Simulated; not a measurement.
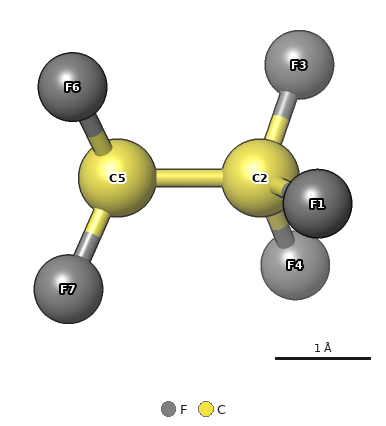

Figure 1. The structure as given in the input (ball-and-stick view, seen at a tilt; atoms are numbered from 1 in the order of the input).

## Single-point calculation of C$_{2}$F$_{5}$

System: C$_{2}$F$_{5}$, multiplicity 2.
Method: BLYP/def2-SVP, UKS.

The geometry was optimised with PBE0/def2-SVP.

### The input
```yaml
crystal:
  periodic: [false, false, false]
  atoms:
    - {symbol: F, position_ang: [1.137718, -0.807857, 1.142665]}
    - {symbol: C, position_ang: [0.662680, -0.398862, -0.036286]}
    - {symbol: F, position_ang: [1.576884, 0.373681, -0.605012]}
    - {symbol: F, position_ang: [0.456346, -1.467574, -0.792155]}
    - {symbol: C, position_ang: [-0.628250, 0.370768, 0.121095]}
    - {symbol: F, position_ang: [-0.503996, 1.511502, 0.755052]}
    - {symbol: F, position_ang: [-1.632703, -0.343858, 0.567151]}
basis:
  gaussian: {orbitals: def2-SVP}
magnetization: {spin_polarized: true, initial_magnetization: 1}
hamiltonian: {xc: {name: BLYP}}
```

Run as:
```bash
dft run input.yaml --threads 1 --pin off --max-ram 3480MiB --events-out events.jsonl --progress --plain --runs-dir runs
```

### The program's output
```
Functional definition: BLYP
  name "BLYP"
  parameter beta = 0.0042
  parameter a = 0.04918
  parameter b = 0.132
  parameter c = 0.2533
  parameter d = 0.349
  exchange = b88_x(beta = beta)
  correlation = lyp_c(a = a, b = b, c = c, d = d)
1056 factors; their error is unknown
mean field evaluation 1: about -15640.0705 eV, gradient 3.1e1 eV
mean field evaluation 2: about -15636.1337 eV, gradient 4.9e1 eV
mean field evaluation 4: about -15642.6595 eV, gradient 1.4e0 eV
mean field evaluation 8: about -15642.5864 eV, gradient 4.5e-2 eV
mean field evaluation 16: about -15642.5864 eV, gradient 8.7e-6 eV
mean field -15642.58642413 eV, -574.8544481609 hartree, gradient 8.7e-6 eV, S^2 0.751542; 0 other end points of the search recorded, 0 dependent functions left out
reference -15642.58659803 eV, -574.8544545516 hartree; 29, 28 occupied and 69, 70 virtual orbitals, 1056 factors
Total energy: -15642.58659803 eV, -574.8544545516 hartree
```

### Key numbers

```tsv
quantity	value
outcome	converged
total energy	−574.854455 hartree
basis functions	98
⟨S²⟩	0.752
SCF solution under orbital rotations	stable
hardware	1 thread of Arm Neoverse V2, 24 GiB of memory available, shared host
wall time	3.3 s
peak memory	0.15 GiB
```
